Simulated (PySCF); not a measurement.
# Run report: CH4AsNSi, property calculation

The run: property calculation of CH4AsNSi, SMILES N#C[SiH2][AsH2]. Method and program: CAM-B3LYP/def2-TZVP, RKS (PySCF 2.14.0).

The geometry comes from this level: GFN2-xTB.

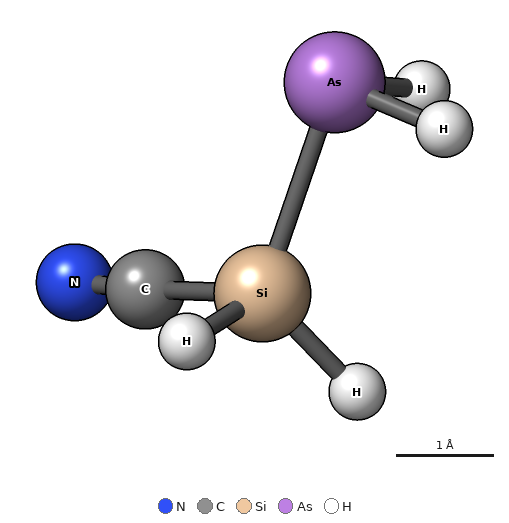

Fig. 1: The input geometry (ball-and-stick view, seen at a tilt). Bond lengths as drawn: As–H 1.50 Å, As–Si 2.33 Å, C–N 1.15 Å, C–Si 1.87 Å and H–Si 1.47 Å.

### Input (run.py)
```python
import numpy
from pyscf import gto, scf, dft, lo

mol = gto.Mole()
mol.atom = '''
N      4.002931    -0.547605     3.834405
C      2.589530     0.187725     2.367959
Si     0.212991     1.254381    -0.022166
As    -2.805374    -1.939747    -0.330608
H      1.733862     1.836474    -2.270525
H     -0.831725     3.608300     1.021813
H     -3.824541    -0.816456    -2.735284
H     -1.077692    -3.583072    -1.865613
'''
mol.basis = 'def2-tzvp'
mol.verbose = 3
mol.max_memory = 1860
mol.unit = 'bohr'
mol.build()

calc0 = dft.RKS(mol, xc='cam-b3lyp')
calc0.conv_tol = 1e-10
calc0.grids.level = 4
calc0.kernel()

etot = calc0.e_tot
print('Final energy', etot)
dip = calc0.dip_moment()
pop, q = calc0.mulliken_pop()
quad = calc0.quad_moment()
occ = calc0.mo_coeff[:, calc0.mo_occ > 0]
iaos = lo.vec_lowdin(lo.iao.iao(mol, occ), calc0.get_ovlp())
c = iaos.T @ calc0.get_ovlp() @ occ
pop_iao, q_iao = scf.hf.mulliken_pop(lo.iao.reference_mol(mol), (c * calc0.mo_occ[calc0.mo_occ > 0]) @ c.T, numpy.eye(c.shape[0]), verbose=0)
print('IAO charges', numpy.round(q_iao, 4))
```

Command:
```bash
OMP_NUM_THREADS=1 python run.py
```

### Log
```
converged SCF energy = -2620.74844260486
Final energy -2620.7484426048595
Dipole moment(X, Y, Z, Debye): -2.72854,  0.77025, -2.92427
 ** Mulliken pop  **
pop of  0 N 1s            0.82085
pop of  0 N 2s            1.14914
pop of  0 N 3s            0.63341
pop of  0 N 4s            0.78036
pop of  0 N 5s            0.26321
pop of  0 N 2px           0.50822
pop of  0 N 2py           0.43053
pop of  0 N 2pz           0.51428
pop of  0 N 3px           0.41398
pop of  0 N 3py           0.41814
pop of  0 N 3pz           0.41210
pop of  0 N 4px           0.19795
pop of  0 N 4py           0.20346
pop of  0 N 4pz           0.19762
pop of  0 N 3dxy          0.00163
pop of  0 N 3dyz          0.00173
pop of  0 N 3dz^2         0.00227
pop of  0 N 3dxz          0.00289
pop of  0 N 3dx2-y2       0.00158
pop of  0 N 4dxy          0.00528
pop of  0 N 4dyz          0.00554
pop of  0 N 4dz^2         0.01097
pop of  0 N 4dxz          0.00234
pop of  0 N 4dx2-y2       0.00659
pop of  0 N 4f-3          0.00012
pop of  0 N 4f-2          0.00021
pop of  0 N 4f-1          0.00017
pop of  0 N 4f+0          0.00032
pop of  0 N 4f+1          0.00038
pop of  0 N 4f+2          0.00040
pop of  0 N 4f+3          0.00025
pop of  1 C 1s            0.85678
pop of  1 C 2s            1.11317
pop of  1 C 3s            0.56386
pop of  1 C 4s            0.65788
pop of  1 C 5s            0.12665
pop of  1 C 2px           0.45689
pop of  1 C 2py           0.38873
pop of  1 C 2pz           0.46376
pop of  1 C 3px           0.40326
pop of  1 C 3py           0.39318
pop of  1 C 3pz           0.40193
pop of  1 C 4px           0.11869
pop of  1 C 4py           0.14069
pop of  1 C 4pz           0.11419
pop of  1 C 3dxy          0.00352
pop of  1 C 3dyz          0.00370
pop of  1 C 3dz^2         0.00472
pop of  1 C 3dxz          0.00637
pop of  1 C 3dx2-y2       0.00332
pop of  1 C 4dxy          0.00559
pop of  1 C 4dyz          0.00506
pop of  1 C 4dz^2         0.01175
pop of  1 C 4dxz          0.00040
pop of  1 C 4dx2-y2       0.00606
pop of  1 C 4f-3          0.00093
pop of  1 C 4f-2          0.00214
pop of  1 C 4f-1          0.00112
pop of  1 C 4f+0          0.00191
pop of  1 C 4f+1          0.00286
pop of  1 C 4f+2          0.00268
pop of  1 C 4f+3          0.00140
pop of  2 Si 1s           2.00482
pop of  2 Si 2s           0.56947
pop of  2 Si 3s           1.39419
pop of  2 Si 4s           0.90477
pop of  2 Si 5s           0.41974
pop of  2 Si 2px          1.37707
pop of  2 Si 2py          1.37886
pop of  2 Si 2pz          1.37742
pop of  2 Si 3px          0.55863
pop of  2 Si 3py          0.55793
pop of  2 Si 3pz          0.55886
pop of  2 Si 4px          0.20558
pop of  2 Si 4py          0.21401
pop of  2 Si 4pz          0.20679
pop of  2 Si 5px          0.45137
pop of  2 Si 5py          0.49148
pop of  2 Si 5pz          0.44948
pop of  2 Si 6px          0.08723
pop of  2 Si 6py          0.12058
pop of  2 Si 6pz          0.10649
pop of  2 Si 3dxy         0.02949
pop of  2 Si 3dyz         0.01969
pop of  2 Si 3dz^2        0.01847
pop of  2 Si 3dxz         0.04298
pop of  2 Si 3dx2-y2      0.01600
pop of  2 Si 4dxy         0.03950
pop of  2 Si 4dyz         0.02652
pop of  2 Si 4dz^2        0.02690
pop of  2 Si 4dxz         0.04546
pop of  2 Si 4dx2-y2      0.02873
pop of  2 Si 4f-3         0.00316
pop of  2 Si 4f-2         0.00529
pop of  2 Si 4f-1         0.00209
pop of  2 Si 4f+0         0.00298
pop of  2 Si 4f+1         0.00582
pop of  2 Si 4f+2         0.00413
pop of  2 Si 4f+3         0.00366
pop of  3 As 1s           1.99960
pop of  3 As 2s           2.00351
pop of  3 As 3s           1.17055
pop of  3 As 4s           0.77750
pop of  3 As 5s           1.04086
pop of  3 As 6s           0.73670
pop of  3 As 2px          1.99732
pop of  3 As 2py          1.99731
pop of  3 As 2pz          1.99738
pop of  3 As 3px          1.91926
pop of  3 As 3py          1.91842
pop of  3 As 3pz          1.92048
pop of  3 As 4px          0.14446
pop of  3 As 4py          0.14089
pop of  3 As 4pz          0.15031
pop of  3 As 5px          0.58758
pop of  3 As 5py          0.56441
pop of  3 As 5pz          0.62761
pop of  3 As 6px          0.43256
pop of  3 As 6py          0.37101
pop of  3 As 6pz          0.47172
pop of  3 As 3dxy         1.77605
pop of  3 As 3dyz         1.77600
pop of  3 As 3dz^2        1.77602
pop of  3 As 3dxz         1.77597
pop of  3 As 3dx2-y2      1.77471
pop of  3 As 4dxy         0.21401
pop of  3 As 4dyz         0.21391
pop of  3 As 4dz^2        0.21335
pop of  3 As 4dxz         0.21370
pop of  3 As 4dx2-y2      0.21354
pop of  3 As 5dxy         0.02282
pop of  3 As 5dyz         0.01975
pop of  3 As 5dz^2        0.01737
pop of  3 As 5dxz         0.01895
pop of  3 As 5dx2-y2      0.00959
pop of  3 As 6dxy         0.02379
pop of  3 As 6dyz         0.02366
pop of  3 As 6dz^2        0.01781
pop of  3 As 6dxz         0.02251
pop of  3 As 6dx2-y2      0.00748
pop of  3 As 4f-3         0.00119
pop of  3 As 4f-2         0.00254
pop of  3 As 4f-1         0.00204
pop of  3 As 4f+0         0.00114
pop of  3 As 4f+1         0.00164
pop of  3 As 4f+2         0.00010
pop of  3 As 4f+3         0.00100
pop of  4 H 1s            0.24983
pop of  4 H 2s            0.51834
pop of  4 H 3s            0.23172
pop of  4 H 2px           0.00290
pop of  4 H 2py           0.00122
pop of  4 H 2pz           0.00501
pop of  5 H 1s            0.24962
pop of  5 H 2s            0.52011
pop of  5 H 3s            0.22967
pop of  5 H 2px           0.00170
pop of  5 H 2py           0.00565
pop of  5 H 2pz           0.00172
pop of  6 H 1s            0.23752
pop of  6 H 2s            0.50316
pop of  6 H 3s            0.18500
pop of  6 H 2px           0.00336
pop of  6 H 2py           0.00301
pop of  6 H 2pz           0.00691
pop of  7 H 1s            0.23771
pop of  7 H 2s            0.50162
pop of  7 H 3s            0.17594
pop of  7 H 2px           0.00449
pop of  7 H 2py           0.00451
pop of  7 H 2pz           0.00436
 ** Mulliken atomic charges  **
charge of    0N =      0.01406
charge of    1C =     -0.26321
charge of    2Si =      0.24436
charge of    3As =     -0.11012
charge of    4H =     -0.00903
charge of    5H =     -0.00846
charge of    6H =      0.06103
charge of    7H =      0.07137
Traceless quadrupole moment (Debye*A):

IAO charges [-0.204  -0.1587  0.601   0.0168 -0.1094 -0.106  -0.0237 -0.0159]
```

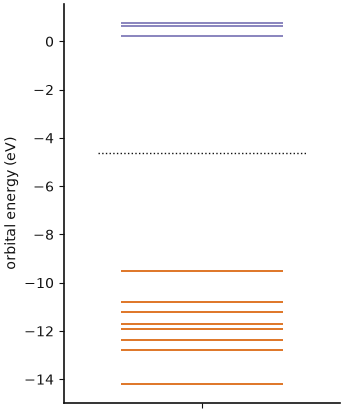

Fig. 2: Orbital energies near the frontier; the dotted line parts filled from empty levels, and levels within 0.02 eV of each other stand side by side. Highest filled −9.51 eV, lowest empty 0.24 eV, 9.75 eV apart.

### Summary

```tsv
quantity	value
outcome	converged
total energy	−2620.748443 hartree
basis functions	171
HOMO	−9.51 eV
LUMO	0.24 eV
dipole moment	4.07 D
hardware	1 thread of Arm Neoverse V1, 24 GiB of memory available, shared host
wall time	1.7 min
peak memory	1.4 GiB
```
